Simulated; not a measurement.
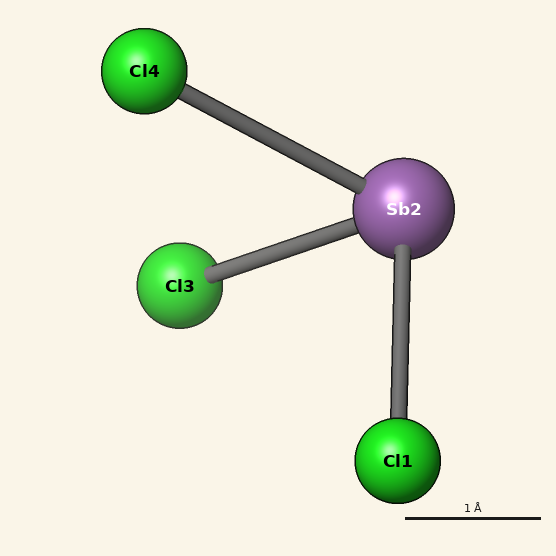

Figure made from data computed with an electronic-structure code.

Geometry: moved along internal coordinates away from the minimum.

How are the neighbours of atom 2 arranged?

Answer. Sb2 has 3 neighbours (Cl1 at 2.33, Cl3 at 2.33, Cl4 at 2.33 Å); the arrangement is trigonal pyramidal.

The run behind this (4 atoms in its input) took 0.85 s (wall time) on 4 threads (processor not recorded). The program was a development build.
